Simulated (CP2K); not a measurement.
# Two attempts at BGeNH3F (SMILES [F][GeH]1[BH][NH]1)

Aim: a single-point energy of BGeNH3F at AM1.

The calculation is run with CP2K 2026.2.

**1. The molecule**

BGeNH3F: 7 atoms, total charge 0, spin state singlet. SMILES: `[F][GeH]1[BH][NH]1`. The shape comes from a force field and isn't a relaxed structure.

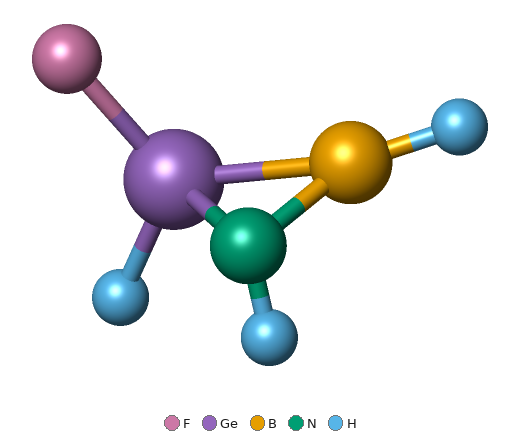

Viewed from a chosen angle; fluorine pink, germanium purple, boron amber, nitrogen teal, hydrogen blue.

**2. First attempt**

File molecule.xyz:

```xyz
7

F     -1.800500    -1.514000    -0.330000
Ge    -0.856600    -0.031900    -0.474800
B      0.410000     0.290300     1.137100
N      0.939600    -0.453700    -0.102000
H     -0.824200     0.697200    -1.857300
H      0.681900     0.758900     2.213300
H      1.511000     0.185200    -0.631900
```

File run.inp:

```
&GLOBAL
  PROJECT run
  RUN_TYPE ENERGY
  PRINT_LEVEL MEDIUM
&END

&FORCE_EVAL
  METHOD QS
  &DFT
    CHARGE 0
    MULTIPLICITY 1
    # Quickstep
    &QUICKSTEP
      METHOD AM1
      EPS_DEFAULT 1.0E-10
      &SE
        &COULOMB
          CUTOFF [angstrom] 50
          RC_RANGE [angstrom] 0
        &END
        &EXCHANGE
          CUTOFF [angstrom] 50
          RC_RANGE [angstrom] 0
        &END
      &END
    &END
    # isolated system
    &POISSON
      PERIODIC NONE
      POISSON_SOLVER ANALYTIC
    &END
    # SCF settings
    &SCF
      SCF_GUESS ATOMIC
      EPS_SCF 1.0E-07
      MAX_SCF 40
      &OT ON
        MINIMIZER DIIS
        PRECONDITIONER FULL_SINGLE_INVERSE
      &END
      &OUTER_SCF
        EPS_SCF 1.0E-07
        MAX_SCF 8
      &END
    &END
    # extra output
    &PRINT
      &MOMENTS
        PERIODIC F
        REFERENCE COM
        MAX_MOMENT 1
      &END
      &MO_CUBES
        NLUMO 1
        NHOMO -1
        WRITE_CUBE F
      &END
      &HIRSHFELD OFF
      &END
    &END
  &END
  &SUBSYS
    &CELL
      ABC [angstrom] 11.3 10.3 12.1
      PERIODIC NONE
    &END
    &TOPOLOGY
      COORD_FILE_NAME molecule.xyz
      COORD_FILE_FORMAT XYZ
      &CENTER_COORDINATES
      &END
    &END
  &END
&END
```

The run is started by

```sh
$ OMP_NUM_THREADS=1 cp2k.psmp -i run.inp -o run.out
```

Log:

```text
Possible matches for unknown subsection

 QUICKSTEP

   keyword UKS in section %__ROOT__%FORCE_EVAL%DFT score:  104
   keyword MULTIP in section %__ROOT__%FORCE_EVAL%DFT score:  104
   keyword ROKS in section %__ROOT__%FORCE_EVAL%DFT score:  103
   enum MULLIKEN in section %__ROOT__%FORCE_EVAL%DFT for keyword PLUS_U_METHOD score:  103
   keyword SUBCELLS in section %__ROOT__%FORCE_EVAL%DFT score:  103

 *******************************************************************************
 *   ___                                                                       *
 *  /   \                                                                      *
 * [ABORT]                                                                     *
 *  \___/               unknown subsection QUICKSTEP of section DFT            *
 *    |                                                                        *
 *  O/|                                                                        *
 * /| |                                                                        *
 * / \                                               input/input_parsing.F:192 *
 *******************************************************************************

 ===== Routine Calling Stack =====

            4 section_vals_parse
            3 section_vals_parse
            2 section_vals_parse
            1 read_input

Program received signal SIGABRT: Process abort signal.

Backtrace for this error:
#0  0x46c27f21f957 in ???
#1  0x46c29fad4cac in __pthread_kill_implementation
#2  0x46c29fa7bfb7 in raise
#3  0x46c29fa65d37 in abort
#4  0x46c27f8f2d83 in ???
#5  0x46c27f8f4297 in ???
#6  0x46c27fa63e77 in ???
#7  0x46c27fa638f7 in ???
#8  0x46c27fa638f7 in ???
#9  0x46c27f339807 in ???
#10  0x46c27fba4e8b in ???
#11  0x46c27fba9d0b in ???
#12  0x46c27f2c0db3 in ???
#13  0x46c27f2bef13 in ???
#14  0x46c29fa66573 in __libc_start_call_main
#15  0x46c29fa66657 in __libc_start_main_impl
#16  0x46c27f2bf06f in ???
#17  0xffffffffffffffff in ???
```

It took 0.24 s on 1 thread of Arm Neoverse V2, shared host.

**3. What went wrong**

The program refused the input.

The log says `\___/               unknown subsection QUICKSTEP of section DFT`. What is wrong: unknown section.

**4. Second attempt**

molecule.xyz is that of step 2.

File molecule.inp:

```
&GLOBAL
  PROJECT molecule
  RUN_TYPE ENERGY
  PRINT_LEVEL MEDIUM
&END GLOBAL

&FORCE_EVAL
  METHOD QS
  &DFT
    CHARGE 0
    MULTIPLICITY 1
    &QS
      METHOD AM1
      EPS_DEFAULT 1.0E-10
      &SE
        &COULOMB
          CUTOFF [angstrom] 50
          RC_RANGE [angstrom] 0
        &END COULOMB
        &EXCHANGE
          CUTOFF [angstrom] 50
          RC_RANGE [angstrom] 0
        &END EXCHANGE
      &END SE
    &END QS
    &POISSON
      PERIODIC NONE
      POISSON_SOLVER ANALYTIC
    &END POISSON
    &SCF
      SCF_GUESS ATOMIC
      EPS_SCF 1.0E-07
      MAX_SCF 40
      &OT ON
        MINIMIZER DIIS
        PRECONDITIONER FULL_SINGLE_INVERSE
      &END OT
      &OUTER_SCF
        EPS_SCF 1.0E-07
        MAX_SCF 8
      &END OUTER_SCF
    &END SCF
    &PRINT
      &MOMENTS
        PERIODIC F
        REFERENCE COM
        MAX_MOMENT 1
      &END MOMENTS
      &MO_CUBES
        NLUMO 1
        NHOMO -1
        WRITE_CUBE F
      &END MO_CUBES
      &HIRSHFELD OFF
      &END HIRSHFELD
    &END PRINT
  &END DFT
  &SUBSYS
    &CELL
      ABC [angstrom] 11.3 10.3 12.1
      PERIODIC NONE
    &END CELL
    &TOPOLOGY
      COORD_FILE_NAME molecule.xyz
      COORD_FILE_FORMAT XYZ
      &CENTER_COORDINATES
      &END CENTER_COORDINATES
    &END TOPOLOGY
  &END SUBSYS
&END FORCE_EVAL
```

The run is started by

```sh
$ OMP_NUM_THREADS=1 cp2k.psmp -i molecule.inp > molecule.out 2>&1
```

Log:

```text
CP2K| version string:                                       CP2K version 2026.2
[...]
 GLOBAL| Method name                                                        CP2K
[...]
 GLOBAL| Run type                                                         ENERGY
[...]
                             - Atoms:                                          7
[...]
                             - Spherical basis functions:                     19
[...]
 Number of electrons:                                                         22
[...]
     1 OT DIIS     0.80E-01    0.0     0.49443812       -27.0857025073 -2.71E+01
[...]
    33 OT DIIS     0.80E-01    0.0     0.00000009       -32.4971491137 -5.54E-13
  *** SCF run converged in    33 steps ***
  Core-core repulsion energy [eV]:                           1090.16717688721587
  Core Hamiltonian energy [eV]:                             -1454.79118643344100
  Two-electron integral energy [eV]:                        -1039.33677846311707
  Electronic energy [eV]:                                   -1974.45957566499965
  Total energy [eV]:                                         -884.29239877778366
  Atomic reference energy [eV]:                               883.57630889619804
  Heat of formation [kcal/mol]:                               -16.51342627459934
[...]
 SE_DIPOLE| Moment [Debye]         -2.38137524      -3.52364663      -1.26564854
 SE_DIPOLE| Derivative [a.u.]       0.00000000       0.00000000       0.00000000
 *** WARNING in qs_scf_post_se.F:140 :: Printing of MO cube files not ***
 *** implemented for Semi-Empirical method.                           ***
 ENERGY| Total FORCE_EVAL ( QS ) energy [hartree]            -32.497149113742068
[...]
```

Wall time 0.62 s (1 thread of Arm Neoverse V2, shared host).

**5. What came out**

Level: AM1.

| quantity | value |
| --- | --- |
| total energy | -32.49715 Eh |
| dipole moment | 4.44 D |
| heat of formation | -16.5 kcal/mol |
